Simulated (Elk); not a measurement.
# Single-point calculation of Co

The run: single-point calculation of Co (P6₃/mmc, 8 atoms in the cell). Method and program: DFT, PBE, all-electron APW+lo, core hole, Dirac cores, scalar-relativistic bands (Elk 11.2.3 (patched build)).

The structure was built on a prototype by a generator; it need not be a known phase. The run did not end well. It belongs to a series of runs on one base structure; here: hole of 0.5 electron in 2p3/2 of atom 1 (Co).

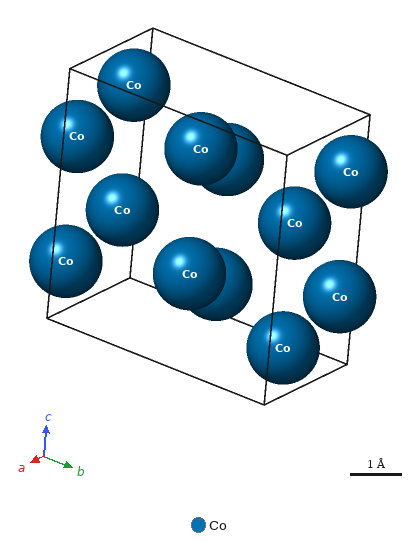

The structure (spheres-only view of the reduced cell, seen slightly off an axis).

The input (elk.in)
```
tasks
  0

xctype
  20

rgkmax
  7.0

gmaxvr
  12.0

lmaxapw
  8

lmaxo
  6

lmaxi
  3

nrmtscf
  1.5

nempty
  12

epspot
  1e-06

epsengy
  1e-05

maxscl
  120

lradstp
  4

swidth
  0.003

reducebf
  0.5

spinpol
  .true.

sppath
  './'

avec
  -7.06124714591 4.07681294051 7.62614691758
  7.06124714591 -4.07681294051 7.62614691758
  2.35374904865 4.07681294051 -7.62614691758

atoms
  2
  'Co_h1.in'
  1
  0.958333333000 0.291666667000 0.000000000000   0.000 0.000 -0.500
  'Co.in'
  7
  0.458333333000 0.791666667000 0.000000000000   0.000 0.000 -0.500
  0.458333333000 0.291666667000 0.500000000000   0.000 0.000 -0.500
  0.958333333000 0.791666667000 0.500000000000   0.000 0.000 -0.500
  0.541666667000 0.208333333000 0.000000000000   0.000 0.000 -0.500
  0.041666667000 0.708333333000 0.000000000000   0.000 0.000 -0.500
  0.041666667000 0.208333333000 0.500000000000   0.000 0.000 -0.500
  0.541666667000 0.708333333000 0.500000000000   0.000 0.000 -0.500

ngridk
  10 10 10
```

Species file Co.in
```
 'Co'                                       : spsymb
 'cobalt'                                   : spname
  -27.0000                                  : spzn
   107428.6517                              : spmass
  0.384900E-06    2.2200    45.5133    500    : rminsp, rmt, rmaxsp, nrmt
  10                                        : nstsp
   1   0   1   2.00000  T                   : nsp, lsp, ksp, occsp, spcore
   2   0   1   2.00000  T
   2   1   1   2.00000  T
   2   1   2   4.00000  T
   3   0   1   2.00000  T
   3   1   1   2.00000  F
   3   1   2   4.00000  F
   3   2   2   4.00000  F
   3   2   3   3.00000  F
   4   0   1   2.00000  F
   1                                        : apword
    0.1500   0  F                           : apwe0, apwdm, apwve
   0                                        : nlx
   5                                        : nlorb
   0   2                                    : lorbl, lorbord
    0.1500   0  F                           : lorbe0, lorbdm, lorbve
    0.1500   1  F
   1   2                                    : lorbl, lorbord
    0.1500   0  F                           : lorbe0, lorbdm, lorbve
    0.1500   1  F
   2   2                                    : lorbl, lorbord
    0.1500   0  F                           : lorbe0, lorbdm, lorbve
    0.1500   1  F
   1   2                                    : lorbl, lorbord
    0.1500   0  F                           : lorbe0, lorbdm, lorbve
   -2.3834   0  T
   2   2                                    : lorbl, lorbord
    0.1500   0  F                           : lorbe0, lorbdm, lorbve
   -0.3072   0  T
```

Launched with:
```bash
OMP_NUM_THREADS=2 elk
```

INFO.OUT (set-up, first and last loops)
```
┌─────────────────────────┐
│ Elk code version 11.2.3 │
└─────────────────────────┘

All units are atomic (Hartree, Bohr, etc.)

┌─────────────────────────────────────────────────┐
│ Ground-state run starting from atomic densities │
└─────────────────────────────────────────────────┘

Lattice vectors :
  -7.061247146       4.076812941       7.626146918
   7.061247146      -4.076812941       7.626146918
   2.353749049       4.076812941      -7.626146918

Reciprocal lattice vectors :
 -0.1433540020E-16  0.7706001476      0.4119501876
  0.6673593040      0.3853000738      0.4119501876
  0.6673593040       1.155900221     -0.1785951300E-16

Unit cell volume      :    585.4315141
Brillouin zone volume :   0.4237049210

Muffin-tin inner radius fraction :   0.1000000000E-01

Nuclei treated as point charges

Species : 1 (Co_h1)
 parameters loaded from : Co_h1.in
 name : cobalt
 nuclear charge    :   -27.00000000
 electronic charge :    27.00000000
 atomic mass :    107428.6517
 muffin-tin radius :    2.220000000
 number of radial points in muffin-tin :    749
 inner part over the whole radius :   0.9926001215E-02
 number on inner part of muffin-tin    :    533
 approximate nuclear radius :   0.7243775530E-04
 number of mesh points to nuclear radius :    265
 atomic positions (lattice), magnetic fields (Cartesian) :
  1 :   0.00000000  0.00000000  0.00000000    0.00000000  0.00000000 -0.50000000

Species : 2 (Co)
 parameters loaded from : Co.in
 name : cobalt
 nuclear charge    :   -27.00000000
 electronic charge :    27.00000000
 atomic mass :    107428.6517
 muffin-tin radius :    2.220000000
 number of radial points in muffin-tin :    749
 inner part over the whole radius :   0.9926001215E-02
 number on inner part of muffin-tin    :    533
 approximate nuclear radius :   0.7243775530E-04
 number of mesh points to nuclear radius :    265
 atomic positions (lattice), magnetic fields (Cartesian) :
  1 :   0.50000000  0.50000000  0.00000000    0.00000000  0.00000000 -0.50000000
  2 :   0.50000000  0.00000000  0.50000000    0.00000000  0.00000000 -0.50000000
  3 :   0.00000000  0.50000000  0.50000000    0.00000000  0.00000000 -0.50000000
  4 :   0.58333333  0.91666667  0.00000000    0.00000000  0.00000000 -0.50000000
  5 :   0.08333333  0.41666667  0.00000000    0.00000000  0.00000000 -0.50000000
  6 :   0.08333333  0.91666667  0.50000000    0.00000000  0.00000000 -0.50000000
  7 :   0.58333333  0.41666667  0.50000000    0.00000000  0.00000000 -0.50000000

Total number of atoms per unit cell :    8
Total muffin-tin volume :    366.6380375
 ratio of muffin-tin to unit cell volume :   0.6262697322

Spin treatment :
 spin-polarised
 global magnetic field (Cartesian) :    0.000000000       0.000000000       0.000000000
 collinear magnetisation in z-direction

Number of Bravais lattice symmetries :    8
Number of crystal symmetries         :    4
Crystal has no inversion symmetry
Complex Hermitian eigensolver will be used

k-point grid :     10    10    10
k-point offset :    0.000000000       0.000000000       0.000000000
k-point set is reduced with full crystal symmetry group
Total number of k-points :      305

Muffin-tin radius times maximum |G+k| :    7.000000000
 using average radius
Maximum |G+k| for APW functions       :    3.153153153
Maximum (1/2)|G+k|²                   :    4.971187404
Maximum |G| for potential and density :    12.00000000
Constant for pseudocharge density :    7
 order of it for each species :   14  14
 order of it for pair densities of each species (exact exchange by exxq0 0: 14) :   10  10
Radial integration step length :    4

G-vector grid sizes :     45    45    35
Number of G-vectors :    17083

Maximum angular momentum used for
 APW functions            :    8
 outer part of muffin-tin :    6
 inner part of muffin-tin :    3

Total nuclear charge    :   -216.0000000
Total core charge       :    95.50000000
Total valence charge    :    120.5000000
Total excess charge     :    0.000000000
Total electronic charge :    216.0000000

Effective Wigner radius, rₛ :   0.8649239284

Number of empty states         :     96
Total number of valence states :    314
Total number of core states    :     96

Third-order local-orbitals added for an l without core states : T
Total number of local-orbitals :    176

Exchange-correlation functional :     20     0     0
 Perdew-Burke-Ernzerhof, Phys. Rev. Lett. 77, 3865 (1996)
 gradient requirement :    1
 generalised gradient approximation (GGA)

Smearing type :    3
 Fermi-Dirac
Smearing width :   0.3000000000E-02
Effective electronic temperature (K) :    947.3250744

Mixing type :    3
 Broyden mixing, J. Phys. A: Math. Gen. 17, L317 (1984)

Kohn-Sham potential initialised from atomic data

┌──────────────────────────────┐
│ Self-consistent loop started │
└──────────────────────────────┘

┌─────────────────┐
│ Loop number : 1 │
└─────────────────┘

Energies :
 Fermi                       :     0.24179579501902
 sum of occupied eigenvalues :     -6437.5085931382
 electron kinetic            :      11284.824183855
 core electron kinetic       :      10208.212533900
 Coulomb                     :     -21943.959856307
 Coulomb potential           :     -17105.337849985
 nuclear-nuclear             :     -2013.4574470378
 electron-nuclear            :     -22835.736061489
 Hartree                     :      2905.2336522202
 Madelung                    :     -13391.290931314
 xc potential                :     -616.07064645839
 xc effective B-field        :    -0.66865686673923
 external B-field            :      0.0000000000000
 exchange                    :     -465.43161178646
 correlation                 :     -10.210317764086
 electron entropic           :    -0.55934114504556E-02
 total energy                :     -11134.783195413
 (external B-field energy excluded from total)

Density of states at Fermi energy :    187.3200511
 (states/Hartree/unit cell)

Estimated indirect band gap :   0.3850370205E-04
 from k-point 112 to k-point 92
Estimated direct band gap   :   0.1567860814E-03
 at k-point 112

Charges :
 core                        :    95.50000000
 valence                     :    120.5000000
 interstitial                :    9.753398714
 muffin-tins (core leakage)
  species : 1 (Co_h1)
   atom 1                    :    26.10837007     (  0.1108753212E-02)
  species : 2 (Co)
   atom 1                    :    25.71811154     (  0.1231249187E-02)
   atom 2                    :    25.74598933     (  0.1231250231E-02)
   atom 3                    :    25.74598933     (  0.1231250231E-02)
   atom 4                    :    25.74447879     (  0.1231453925E-02)
   atom 5                    :    25.74447879     (  0.1231453925E-02)
   atom 6                    :    25.71959171     (  0.1231230666E-02)
   atom 7                    :    25.71959171     (  0.1231230666E-02)
 total in muffin-tins        :    206.2466013
 total calculated charge     :    215.9878110
 total charge                :    216.0000000
 error                       :   0.1218904245E-01

Moments :
 interstitial                :  -0.5023743189
 muffin-tins
  species : 1 (Co_h1)
   atom 1                    :    1.398614025
  species : 2 (Co)
   atom 1                    :    2.018988677
   atom 2                    :    1.988915555
   atom 3                    :    1.988915555
   atom 4                    :    1.997533100
   atom 5                    :    1.997533100
   atom 6                    :    2.014253564
   atom 7                    :    2.014253564
 total in muffin-tins        :    15.41900714
 total moment                :    14.91663282

┌─────────────────┐
│ Loop number : 2 │
└─────────────────┘

Energies :
 Fermi                       :     0.24212296238289
 sum of occupied eigenvalues :     -6437.5038329931
 electron kinetic            :      11280.451541583
 core electron kinetic       :      10205.581055174
 Coulomb                     :     -21944.448816350
 Coulomb potential           :     -17105.103165197
 nuclear-nuclear             :     -2013.4574470378
 electron-nuclear            :     -22836.955073255
 Hartree                     :      2905.9637039427
 Madelung                    :     -13391.897233752
 xc potential                :     -612.06868164087
 xc effective B-field        :    -0.66637598414395
 external B-field            :      0.0000000000000
 exchange                    :     -465.47588418515
 correlation                 :     -10.210316816819
 electron entropic           :    -0.56130415119090E-02
 total energy                :     -11139.689088810
 (external B-field energy excluded from total)

Density of states at Fermi energy :    188.1192325
 (states/Hartree/unit cell)

Estimated indirect band gap :   0.2823227080E-04
 from k-point 60 to k-point 165
Estimated direct band gap   :   0.7605879608E-04
 at k-point 3

Charges :
 core                        :    95.50000000
 valence                     :    120.5000000
 interstitial                :    9.734375928
 muffin-tins (core leakage)
  species : 1 (Co_h1)
   atom 1                    :    26.06798105     (  0.1109242066E-02)
  species : 2 (Co)
   atom 1                    :    25.72943934     (  0.1229453152E-02)
   atom 2                    :    25.75136640     (  0.1229623527E-02)
   atom 3                    :    25.75136640     (  0.1229623527E-02)
   atom 4                    :    25.75215236     (  0.1229790351E-02)
   atom 5                    :    25.75215236     (  0.1229790351E-02)
   atom 6                    :    25.73058309     (  0.1229438296E-02)
   atom 7                    :    25.73058309     (  0.1229438296E-02)
 total in muffin-tins        :    206.2656241
 total calculated charge     :    215.9878197
 total charge                :    216.0000000
 error                       :   0.1218028190E-01

Moments :
 interstitial                :  -0.5046468665
 muffin-tins
  species : 1 (Co_h1)
   atom 1                    :    1.427401038
  species : 2 (Co)
   atom 1                    :    2.009704875
   atom 2                    :    1.984396132
   atom 3                    :    1.984396132
   atom 4                    :    1.990804692
   atom 5                    :    1.990804692
   atom 6                    :    2.005354906
   atom 7                    :    2.005354906
 total in muffin-tins        :    15.39821737
 total moment                :    14.89357051

RMS change in Kohn-Sham potential (target) :    4.022972328     (  0.1000000000E-05)
Absolute change in total energy (target)   :    4.905893397     (  0.1000000000E-04)

[... loops left out ...]

┌─────────────────┐
│ Loop number : 5 │
└─────────────────┘

Energies :
 Fermi                       :     0.31483678801474
 sum of occupied eigenvalues :     -6420.9255228887
 electron kinetic            :      11283.956067662
 core electron kinetic       :      10208.304135525
 Coulomb                     :     -21936.753536689
 Coulomb potential           :     -17090.687228726
 nuclear-nuclear             :     -2013.4574470378
 electron-nuclear            :     -22836.049775211
 Hartree                     :      2912.7536855600
 Madelung                    :     -13391.409922326
 xc potential                :     -614.11653508123
 xc effective B-field        :    -0.18440703881419
 external B-field            :      0.0000000000000
 exchange                    :     -465.41493874585
 correlation                 :     -10.241211198638
 electron entropic           :    -0.10007494004774E-01
 total energy                :     -11128.463626466
 (external B-field energy excluded from total)

Density of states at Fermi energy :    339.0885575
 (states/Hartree/unit cell)

Estimated indirect band gap :   0.4683561984E-04
 from k-point 199 to k-point 285
Estimated direct band gap   :   0.4350636835E-03
 at k-point 282

Charges :
 core                        :    95.50000000
 valence                     :    120.5000000
 interstitial                :    9.700059482
 muffin-tins (core leakage)
  species : 1 (Co_h1)
   atom 1                    :    26.80519503     (  0.1117322174E-02)
  species : 2 (Co)
   atom 1                    :    24.52845325     (  0.1271287399E-02)
   atom 2                    :    27.87401690     (  0.1134527583E-02)
   atom 3                    :    27.87401690     (  0.1134527583E-02)
   atom 4                    :    25.64077472     (  0.1243580895E-02)
   atom 5                    :    25.64077472     (  0.1243580895E-02)
   atom 6                    :    23.96835449     (  0.1274428913E-02)
   atom 7                    :    23.96835449     (  0.1274428913E-02)
 total in muffin-tins        :    206.2999405
 total calculated charge     :    215.9877238
 total charge                :    216.0000000
 error                       :   0.1227615985E-01

Moments :
 interstitial                :  -0.3957360418
 muffin-tins
  species : 1 (Co_h1)
   atom 1                    :   0.5023807167
  species : 2 (Co)
   atom 1                    :    1.184414488
   atom 2                    :   0.2331544690
   atom 3                    :   0.2331544690
   atom 4                    :    1.177794020
   atom 5                    :    1.177794020
   atom 6                    :    1.226549350
   atom 7                    :    1.226549350
 total in muffin-tins        :    6.961790882
 total moment                :    6.566054841

RMS change in Kohn-Sham potential (target) :    1.803520761     (  0.1000000000E-05)
Absolute change in total energy (target)   :    4.370130501     (  0.1000000000E-04)

┌─────────────────┐
│ Loop number : 6 │
└─────────────────┘
```

File EVALCORE.OUT
```
Species :    1 (Co_h1), atom :    1
 n =  1, l =  0, k =  1 :   -279.6765784
 n =  2, l =  0, k =  1 :   -33.05499792
 n =  2, l =  1, k =  1 :   -28.79284525
 n =  2, l =  1, k =  2 :   -28.23820233
 n =  3, l =  0, k =  1 :   -3.242866793

Species :    2 (Co), atom :    1
 n =  1, l =  0, k =  1 :   -278.3206294
 n =  2, l =  0, k =  1 :   -32.36692351
 n =  2, l =  1, k =  1 :   -27.98893202
 n =  2, l =  1, k =  2 :   -27.44424184
 n =  3, l =  0, k =  1 :   -3.135898758

Species :    2 (Co), atom :    2
 n =  1, l =  0, k =  1 :   -278.5266141
 n =  2, l =  0, k =  1 :   -32.56566071
 n =  2, l =  1, k =  1 :   -28.18951513
 n =  2, l =  1, k =  2 :   -27.64463610
 n =  3, l =  0, k =  1 :   -3.277875698

Species :    2 (Co), atom :    3
 n =  1, l =  0, k =  1 :   -278.5266141
 n =  2, l =  0, k =  1 :   -32.56566071
 n =  2, l =  1, k =  1 :   -28.18951513
 n =  2, l =  1, k =  2 :   -27.64463610
 n =  3, l =  0, k =  1 :   -3.277875698

Species :    2 (Co), atom :    4
 n =  1, l =  0, k =  1 :   -278.3592653
 n =  2, l =  0, k =  1 :   -32.40429922
 n =  2, l =  1, k =  1 :   -28.02665025
 n =  2, l =  1, k =  2 :   -27.48192493
 n =  3, l =  0, k =  1 :   -3.162180108

Species :    2 (Co), atom :    5
 n =  1, l =  0, k =  1 :   -278.3592653
 n =  2, l =  0, k =  1 :   -32.40429922
 n =  2, l =  1, k =  1 :   -28.02665025
 n =  2, l =  1, k =  2 :   -27.48192493
 n =  3, l =  0, k =  1 :   -3.162180108

Species :    2 (Co), atom :    6
 n =  1, l =  0, k =  1 :   -278.3109555
 n =  2, l =  0, k =  1 :   -32.35740070
 n =  2, l =  1, k =  1 :   -27.97936936
 n =  2, l =  1, k =  2 :   -27.43468326
 n =  3, l =  0, k =  1 :   -3.127623502

Species :    2 (Co), atom :    7
 n =  1, l =  0, k =  1 :   -278.3109555
 n =  2, l =  0, k =  1 :   -32.35740070
 n =  2, l =  1, k =  1 :   -27.97936936
 n =  2, l =  1, k =  2 :   -27.43468326
 n =  3, l =  0, k =  1 :   -3.127623502
```

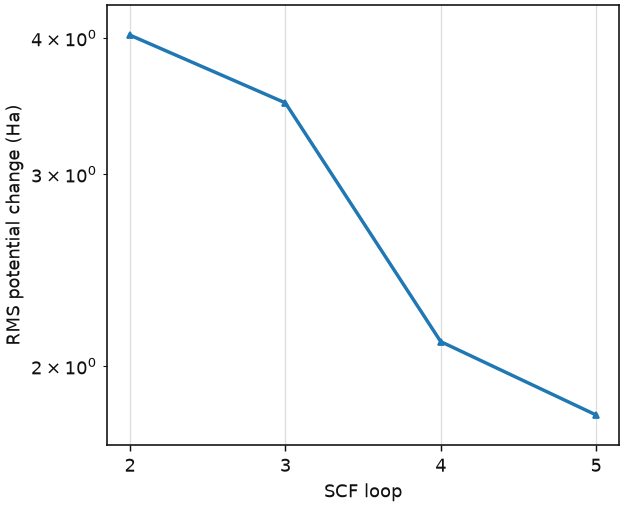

Convergence of the self-consistent field: RMS potential change against the SCF loop. The run ended after 5 loops.

Outcome

```tsv
quantity	value
outcome	stopped at the time limit
space group (tolerance 0.01 Å)	P6₃/mmc (194)
hardware	2 threads of Arm Neoverse V2, 24 GiB of memory available, shared host
wall time	15 min (CPU time 29 min)
peak memory	1 GiB
```

Diagnosis

The run was cut off by its time limit, so the output is incomplete.
